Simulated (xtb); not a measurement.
# Frequency calculation of SiH3BrO

The run: frequency calculation of SiH3BrO, SMILES O[SiH2]Br. Method and program: GFN2-xTB (xtb 6.7.1).

The geometry was optimised with GFN2-xTB.

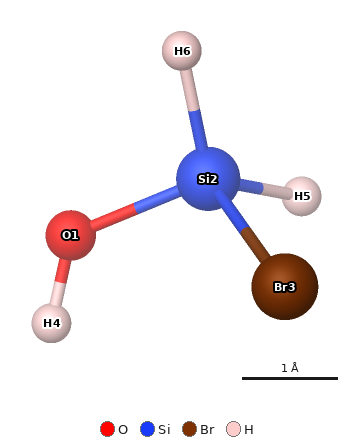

Figure 1. The structure (ball-and-stick view, seen at a tilt; atoms are numbered from 1 in the order of the input). Bond lengths as drawn: Br–Si 2.22 Å, H–O 0.95 Å, H–Si 1.44 to 1.45 Å and O–Si 1.61 Å.

Input file (geom.xyz)
```
6

O     -1.24768000    -0.28688000    -0.00709000
Si     0.26259500     0.18489300     0.29979200
Br     1.63734100    -0.86656000    -1.08955700
H     -1.64705100    -0.32834600    -0.87172200
H      0.47675100     1.59608700     0.03230700
H      0.51803500    -0.29919500     1.63627100
```

File input.inp
```
$chrg 0
$spin 0
$hess
   sccacc=1
$end
```

Launched with:
```bash
xtb geom.xyz --input input.inp --hess -P 1 > xtb.out 2> xtb.err
```

Output
```
* xtb version 6.7.1
   ID    Z sym.   atoms
    1    8 O      1
    2   14 Si     2
    3   35 Br     3
    4    1 H      4-6

           -------------------------------------------------
          |                Calculation Setup                |
           -------------------------------------------------

          program call               : xtb geom.xyz --input input.inp --hess -P 1
          coordinate file            : geom.xyz
          omp threads                :                     1

           -------------------------------------------------
          |                 G F N 2 - x T B                 |
           -------------------------------------------------

      * Hamiltonian:
        H0-scaling (s, p, d)           1.850000    2.230000    2.230000
        zeta-weighting                 0.500000
      * Dispersion:
        s8                             2.700000
        a1                             0.520000
        a2                             5.000000
        s9                             5.000000
      * Repulsion:
        kExp                           1.500000    1.000000
        rExp                           1.000000
      * Coulomb:
        alpha                          2.000000
        third order                    shell-resolved
        anisotropic                    true
        a3                             3.000000
        a5                             4.000000
        cn-shift                       1.200000
        cn-exp                         4.000000
        max-rad                        5.000000

          ...................................................
          :                      SETUP                      :
          :.................................................:
          :  # basis functions                  27          :
          :  # atomic orbitals                  25          :
          :  # shells                           11          :
          :  # electrons                        20          :
          :  max. iterations                   250          :
          :  Hamiltonian                  GFN2-xTB          :
          :  restarted?                      false          :
          :  GBSA solvation                  false          :
          :  PC potential                    false          :
          :  electronic temp.          300.0000000     K    :
          :  accuracy                    1.0000000          :
          :  -> integral cutoff          0.2500000E+02      :
          :  -> integral neglect         0.1000000E-07      :
          :  -> SCF convergence          0.1000000E-05 Eh   :
          :  -> wf. convergence          0.1000000E-03 e    :
          :  Broyden damping             0.4000000          :
          :  net charge                          0          :
          :  unpaired electrons                  0          :
          ...................................................

 iter      E             dE          RMSdq      gap      omega  full diag
   1    -11.4907950 -0.114908E+02  0.884E+00    7.29       0.0  T
   2    -11.5586712 -0.678762E-01  0.373E+00    5.40       1.0  T
   3    -11.5636136 -0.494238E-02  0.311E+00    6.22       1.0  T
   4    -11.5697023 -0.608872E-02  0.144E+00    5.76       1.0  T
   5    -11.5678073  0.189503E-02  0.106E+00    6.16       1.0  T
   6    -11.5712589 -0.345161E-02  0.663E-01    5.93       1.0  T
   7    -11.5718493 -0.590453E-03  0.422E-01    5.97       1.0  T
   8    -11.5719024 -0.530801E-04  0.176E-01    6.01       1.0  T
   9    -11.5719472 -0.448196E-04  0.732E-02    6.04       1.0  T
  10    -11.5719578 -0.106141E-04  0.229E-02    6.06       1.8  T
  11    -11.5719590 -0.111200E-05  0.587E-03    6.05       7.0  T
  12    -11.5719590 -0.154458E-07  0.427E-03    6.05       9.6  T
  13    -11.5719590  0.412719E-09  0.387E-03    6.05      10.5  T
  14    -11.5719590 -0.426003E-07  0.285E-04    6.05     143.2  T
  15    -11.5719590  0.106237E-09  0.232E-04    6.05     176.1  T

   *** convergence criteria satisfied after 15 iterations ***

         #    Occupation            Energy/Eh            Energy/eV
      -------------------------------------------------------------
         1        2.0000           -0.8473006             -23.0562
       ...           ...                  ...                  ...
         4        2.0000           -0.5777608             -15.7217
         5        2.0000           -0.5156756             -14.0322
         6        2.0000           -0.5132751             -13.9669
         7        2.0000           -0.4583052             -12.4711
         8        2.0000           -0.4467911             -12.1578
         9        2.0000           -0.4217286             -11.4758
        10        2.0000           -0.4195189             -11.4157 (HOMO)
        11                         -0.1970539              -5.3621 (LUMO)
        12                         -0.1935853              -5.2677
        13                         -0.1492006              -4.0600
        14                         -0.0683504              -1.8599
        15                         -0.0376013              -1.0232
       ...                                ...                  ...
        25                          0.9467702              25.7629
      -------------------------------------------------------------
                  HL-Gap            0.2224649 Eh            6.0536 eV
             Fermi-level           -0.3082864 Eh           -8.3889 eV

 SCC (total)                   0 d,  0 h,  0 min,  0.007 sec
 SCC setup                      ...        0 min,  0.000 sec (  1.387%)
 Dispersion                     ...        0 min,  0.000 sec (  0.509%)
 classical contributions        ...        0 min,  0.000 sec (  0.216%)
 integral evaluation            ...        0 min,  0.001 sec ( 14.985%)
 iterations                     ...        0 min,  0.004 sec ( 56.482%)
 molecular gradient             ...        0 min,  0.002 sec ( 24.634%)
 printout                       ...        0 min,  0.000 sec (  1.634%)

         :::::::::::::::::::::::::::::::::::::::::::::::::::::
         ::                     SUMMARY                     ::
         :::::::::::::::::::::::::::::::::::::::::::::::::::::
         :: total energy             -11.510659978811 Eh    ::
         :: gradient norm              0.000055959145 Eh/a0 ::
         :: HOMO-LUMO gap              6.053578724337 eV    ::
         ::.................................................::
         :: SCC energy               -11.571958339736 Eh    ::
         :: -> isotropic ES            0.043093255201 Eh    ::
         :: -> anisotropic ES         -0.002558480513 Eh    ::
         :: -> anisotropic XC         -0.016030839887 Eh    ::
         :: -> dispersion             -0.003198371071 Eh    ::
         :: repulsion energy           0.061298360925 Eh    ::
         :: add. restraining           0.000000000000 Eh    ::
         :: total charge               0.000000000000 e     ::
         :::::::::::::::::::::::::::::::::::::::::::::::::::::

           -------------------------------------------------
          |                Numerical Hessian                |
           -------------------------------------------------
step length          :   0.00500
SCC accuracy         :   1.00000
Hessian scale factor :   1.00000
frozen atoms in %    :   0.00000    0
RMS gradient         :   0.00006
estimated CPU  time      0.00 min

writing file <hessian>.

 projected vibrational frequencies (cm⁻¹)
eigval :       -0.00    -0.00     0.00     0.00     0.00     0.00
eigval :      175.47   250.55   414.21   523.96   597.70   735.28
eigval :      764.67   770.05   930.28  2352.83  2430.11  3662.94
           -------------------------------------------------
          |                Property Printout                |
           -------------------------------------------------

    * Orbital Energies and Occupations

         #    Occupation            Energy/Eh            Energy/eV
      -------------------------------------------------------------
         1        2.0000           -0.8473010             -23.0562
         2        2.0000           -0.7704835             -20.9659
         3        2.0000           -0.6739249             -18.3384
         4        2.0000           -0.5777606             -15.7217
         5        2.0000           -0.5156757             -14.0322
         6        2.0000           -0.5132749             -13.9669
         7        2.0000           -0.4583046             -12.4711
         8        2.0000           -0.4467913             -12.1578
         9        2.0000           -0.4217294             -11.4758
        10        2.0000           -0.4195196             -11.4157 (HOMO)
        11                         -0.1970523              -5.3621 (LUMO)
        12                         -0.1935837              -5.2677
        13                         -0.1491992              -4.0599
        14                         -0.0683507              -1.8599
        15                         -0.0376001              -1.0231
        16                         -0.0053630              -0.1459
        17                          0.0438265               1.1926
        18                          0.0455117               1.2384
        19                          0.0917600               2.4969
        20                          0.1059323               2.8826
        21                          0.1484164               4.0386
       ...                                ...                  ...
        25                          0.9467708              25.7629
      -------------------------------------------------------------
                  HL-Gap            0.2224672 Eh            6.0536 eV
             Fermi-level           -0.3082860 Eh           -8.3889 eV

     #   Z          covCN         q      C6AA      α(0)
     1   8 O        1.576    -0.469    22.286     6.370
     2  14 Si       3.444     0.550   102.116    19.712
     3  35 Br       0.828    -0.237   191.401    22.306
     4   1 H        0.808     0.313     0.683     1.298
     5   1 H        0.921    -0.084     5.044     3.512
     6   1 H        0.923    -0.072     4.666     3.378

 Mol. C6AA /au·bohr⁶  :       1130.836795
 Mol. C8AA /au·bohr⁸  :      54375.269672
 Mol. α(0) /au        :         56.576792

Wiberg/Mayer (AO) data.
largest (>0.10) Wiberg bond orders for each atom

 ---------------------------------------------------------------------------
     #   Z sym  total        # sym  WBO       # sym  WBO       # sym  WBO
 ---------------------------------------------------------------------------
     1   8 O    2.202 --     2 Si   1.221     4 H    0.880
     2  14 Si   4.050 --     1 O    1.221     3 Br   1.051     6 H    0.882
                             5 H    0.878
     3  35 Br   1.165 --     2 Si   1.051
     4   1 H    0.902 --     1 O    0.880
     5   1 H    0.993 --     2 Si   0.878
     6   1 H    0.995 --     2 Si   0.882
 ---------------------------------------------------------------------------

Topologies differ in total number of bonds
Writing topology from bond orders to xtbtopo.mol

molecular dipole:
                 x           y           z       tot (Debye)
 q only:       -0.475       0.427       0.064
   full:       -1.381       1.074       0.856       4.950
molecular quadrupole (traceless):
                xx          xy          yy          xz          yz          zz
 q only:       -0.830       1.669      -0.117       4.550      -0.398       0.947
  q+dip:       -3.726       6.189       2.379      11.472      -4.715       1.347
   full:       -3.083       5.851       1.674      11.445      -3.870       1.409

           -------------------------------------------------
          |               Frequency Printout                |
           -------------------------------------------------
 projected vibrational frequencies (cm⁻¹)
eigval :       -0.00    -0.00     0.00     0.00     0.00     0.00
eigval :      175.47   250.55   414.21   523.96   597.70   735.28
eigval :      764.67   770.05   930.28  2352.83  2430.11  3662.94
Molecule has no symmetry elements
It seems to be the C1 point group
 reduced masses (amu)
   1: 41.87   2: 44.22   3: 59.24   4: 54.88   5: 39.41   6: 29.81   7: 20.11   8: 10.63
   9: 39.51  10:  5.69  11:  1.55  12:  3.25  13:  3.60  14:  2.01  15: 19.65  16:  1.93
  17:  1.80  18:  1.89
 IR intensities (km·mol⁻¹)
   1:  2.79   2:  4.96   3:  0.18   4:  1.72   5:  0.37   6:  1.43   7: 21.96   8:132.35
   9: 25.02  10:103.89  11:  4.60  12: 48.14  13:631.32  14:202.64  15:177.57  16:246.47
  17:189.12  18: 31.82
 Raman intensities (Ä⁴*amu⁻¹)
   1:  0.00   2:  0.00   3:  0.00   4:  0.00   5:  0.00   6:  0.00   7:  0.00   8:  0.00
   9:  0.00  10:  0.00  11:  0.00  12:  0.00  13:  0.00  14:  0.00  15:  0.00  16:  0.00
  17:  0.00  18:  0.00
 output can be read by thermo (or use thermo option).
 writing <g98.out> molden fake output.
 recommended (thermochemical) frequency scaling factor: 1.0
           -------------------------------------------------
          |             Thermodynamic Functions             |
           -------------------------------------------------

c1  symmetry found (for desy threshold:  0.10E+00) used in thermo

          ...................................................
          :                      SETUP                      :
          :.................................................:
          :  # frequencies                          12      :
          :  # imaginary freq.                       0      :
          :  linear?                             false      :
          :  only rotor calc.                    false      :
          :  symmetry                               c1      :
          :  rotational number                       1      :
          :  scaling factor                  1.0000000      :
          :  rotor cutoff                   50.0000000 cm⁻¹ :
          :  imag. cutoff                  -20.0000000 cm⁻¹ :
          :.................................................:

    mode    ω/cm⁻¹     T·S(HO)/kcal·mol⁻¹    T·S(FR)/kcal·mol⁻¹   T·S(vib)
   ------------------------------------------------------------------------
       1    175.47    -0.70842 ( 99.35%)    -0.68444 (  0.65%)    -0.70826
       2    250.55    -0.51482 ( 99.84%)    -0.57898 (  0.16%)    -0.51493
   ------------------------------------------------------------------------

   temp. (K)  partition function   enthalpy   heat capacity  entropy
                                   cal/mol     cal/K/mol   cal/K/mol   J/K/mol
 298.15  VIB   3.64                 1301.626      9.941      6.932
         ROT  0.812E+05              888.752      2.981     25.447
         INT  0.295E+06             2190.378     12.922     32.379
         TR   0.138E+28             1481.254      4.968     40.412
         TOT                        3671.6320    17.8902    72.7910   304.5574

       T/K    H(0)-H(T)+PV         H(T)/Eh          T*S/Eh         G(T)/Eh
   ------------------------------------------------------------------------
    298.15    0.585112E-02    0.368526E-01    0.345853E-01    0.226724E-02
   ------------------------------------------------------------------------

         :::::::::::::::::::::::::::::::::::::::::::::::::::::
         ::                  THERMODYNAMIC                  ::
         :::::::::::::::::::::::::::::::::::::::::::::::::::::
         :: total free energy         -11.508392743131 Eh   ::
         ::.................................................::
         :: total energy              -11.510659978946 Eh   ::
         :: zero point energy           0.031001453678 Eh   ::
         :: G(RRHO) w/o ZPVE           -0.028734217863 Eh   ::
         :: G(RRHO) contrib.            0.002267235815 Eh   ::
         :::::::::::::::::::::::::::::::::::::::::::::::::::::

           -------------------------------------------------
          | TOTAL ENERGY              -11.510659978946 Eh   |
          | TOTAL ENTHALPY            -11.473807407173 Eh   |
          | TOTAL FREE ENERGY         -11.508392743131 Eh   |
          | GRADIENT NORM               0.000056485158 Eh/α |
          | HOMO-LUMO GAP               6.053640980077 eV   |
           -------------------------------------------------

------------------------------------------------------------------------
------------------------------------------------------------------------
 total:
 *  cpu-time:     0 d,  0 h,  0 min,  0.140 sec
 * ratio c/w:     0.986 speedup
 SCF:
 *  cpu-time:     0 d,  0 h,  0 min,  0.007 sec
 * ratio c/w:     1.000 speedup
 analytical hessian:
 *  cpu-time:     0 d,  0 h,  0 min,  0.119 sec
 * ratio c/w:     0.985 speedup
```

File vibspectrum
```
$vibrational spectrum
#  mode     symmetry     wave number   IR intensity    selection rules
#                         cm**(-1)      (km*mol⁻¹)        IR
     1                      -0.00         0.00000          -
     2                      -0.00         0.00000          -
     3                       0.00         0.00000          -
     4                       0.00         0.00000          -
     5                       0.00         0.00000          -
     6                       0.00         0.00000          -
     7        a            175.47        21.96115         YES
     8        a            250.55       132.34909         YES
     9        a            414.21        25.01508         YES
    10        a            523.96       103.88776         YES
    11        a            597.70         4.59663         YES
    12        a            735.28        48.14447         YES
    13        a            764.67       631.31783         YES
    14        a            770.05       202.64186         YES
    15        a            930.28       177.57323         YES
    16        a           2352.83       246.46874         YES
    17        a           2430.11       189.12381         YES
    18        a           3662.94        31.81708         YES
$end
```

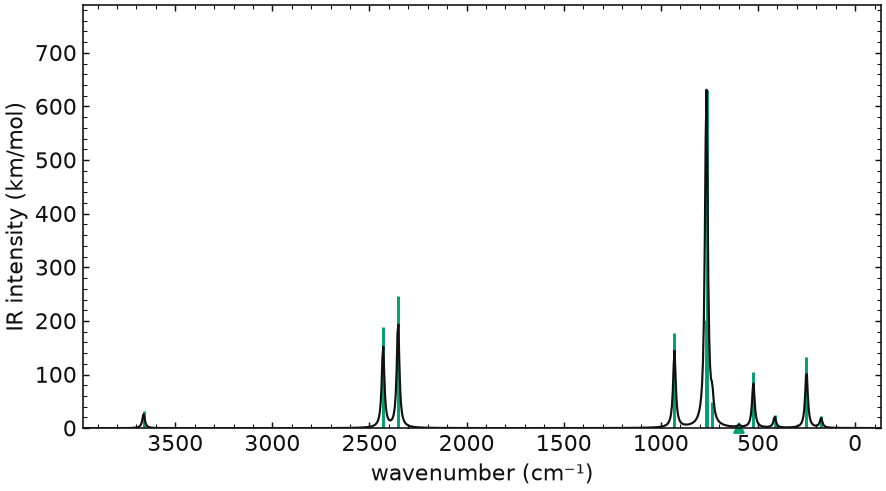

Figure 2. Harmonic infrared spectrum, unscaled: sticks (degenerate modes added up, dark ones marked on the axis) with a Lorentzian envelope of 16 cm⁻¹ full width, scaled to the tallest stick. 12 modes from 175 to 3663 cm⁻¹, none imaginary. The strongest line is at 765 cm⁻¹ (631 km/mol). All modes, in cm⁻¹ (km/mol): 175 (22), 251 (132), 414 (25), 524 (104), 598 (4.6), 735 (48), 765 (631), 770 (203), 930 (178), 2353 (246), 2430 (189), 3663 (32).

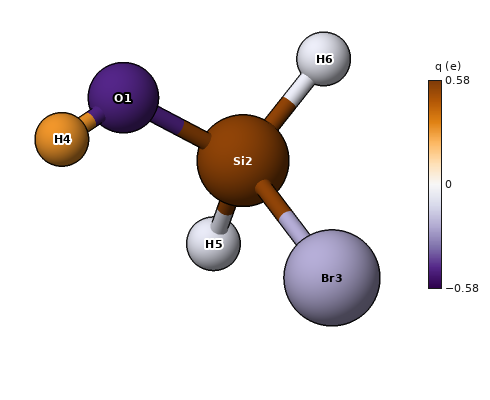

Figure 3. Mulliken charges, as the colour of each atom (ball-and-stick view, seen at a tilt; atoms are numbered from 1 in the order of the input). By element: O −0.47, Si +0.55, Br −0.24 and H −0.08 to +0.31 e.

Results in brief

| quantity | value |
| --- | --- |
| outcome | converged |
| electrons treated | 20 |
| total energy | −11.510660 hartree |
| dispersion energy | −0.003198 hartree |
| basis functions | 27 |
| HOMO | −11.42 eV |
| LUMO | −5.36 eV |
| zero-point energy | 0.031001 hartree |
| dipole moment | 4.95 D |
| wavenumbers, lowest and highest | 175 and 3663 cm⁻¹ |
| hardware | 1 thread of Intel Xeon @ 2.70GHz, 189 GiB of memory available, shared host |
| peak memory | 0.071 GiB |

Remarks

Settings chosen away from the usual ones: method = gfn2-xtb; task = frequencies; x = {"hess_scc_accuracy": 1}; geo = {"prev": "A"}.
